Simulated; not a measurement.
# Os/AlN/Al: predicting the conductance of a thicker barrier

**Method.** Plane waves with PAW datasets, PBE. Interfaces are relaxed in a short slab (with D3(BJ) where the barrier is layered), set between ideal electrode layers that go on as semi-infinite leads, and the zero-bias conductance G at 300 K comes from T(E) on a typed mesh. The error is the largest of the program's estimates from energy step, mesh, the leads' potential steps and neutrality; its separate bound for narrow resonances between the energies solved isn't counted and can be far larger. The lower electrode is Os (hcp 0001), the upper Al (fcc 111) and the barrier AlN (rock salt 111), on a net of side 2.75 Å; d is the distance between the electrodes' last planes.

The runs shown:

| planes in the barrier | d (Å) | G (S/m²) | error (%) | lead step (meV) |
| --- | --- | --- | --- | --- |
| 5 | 9.19 | 2.57e13 | 16 | 32 |
| 7 | 11.56 | 4.83e12 | 21 | 32 |
| 9 | 13.92 | 7.06e11 | 22 | 32 |
| 11 | 16.29 | 1.31e11 | 23 | 32 |

**Question.** A further run has 13 planes, d = 18.65 Å. Fit G ∝ exp(−βd) to the rows shown and predict its conductance.

A: Take y = ln G: 30.88, 29.21, 27.28 and 25.60. The means are d = 12.74 Å and y = 28.24; Σ(Δd Δy) = −21.02 and Σ(Δd)² = 27.99, so the slope is −0.751 Å⁻¹ (β = 0.751 Å⁻¹). At d = 18.65 Å, y = 28.24 − 0.751 × 5.91 = 23.80, or G = 2.18e10 S/m².

What the calculation gave: The run gave 2.03e10 S/m², with an error estimate of 25 % and a lead step of 32 meV. The prediction is 1.07 times that, a miss under 10 %.

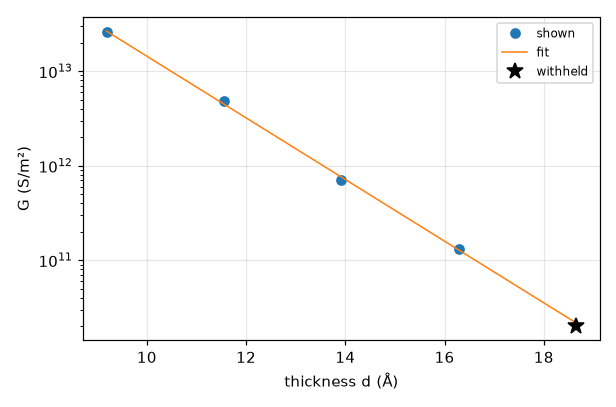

Fit and withheld run.

Caveats: The interfaces are ideal, one cell wide, strained to a common net and relaxed from one registry with their symmetry kept. PBE's gaps are too small, so true decay constants are likely larger where the Fermi level lies deep in a gap. No spin-orbit coupling, phonons, disorder or image charges enter. The rows shown are chosen by tests on error estimates (under 100 to 120 %), lead steps (under 150 meV, though the program warns over 25), intact interfaces and, for fits, a steady trend in the rows shown; the data set holds 414 series of this kind, and not all pass.

Measured cost of this study's runs, whether or not they are used above (PBE, cutoff 420 eV), all on 4 threads of Intel Xeon Platinum 8375C at 2.90GHz (Ice Lake), shared host:

| run | formula | atoms | k-mesh | wall time |
| --- | --- | --- | --- | --- |
| cell relaxation | Os | 2 | 18×18×7 | 3.2 s |
| cell relaxation | Al | 3 | 18×18×4 | 3 s |
| relaxation of atoms | Al9Os4N4 | 17 | 12×12×1 | 38 s |
| SCF and transmission | Al11Os11N2 | 24 | 12×12×1 | 79 s |
| SCF and transmission | Al12Os11N3 | 26 | 12×12×1 | 79 s |
| SCF and transmission | Al13Os11N4 | 28 | 12×12×1 | 81 s |
| SCF and transmission | Al14Os11N5 | 30 | 12×12×1 | 90 s |
| SCF and transmission | Al15Os11N6 | 32 | 12×12×1 | 95 s |
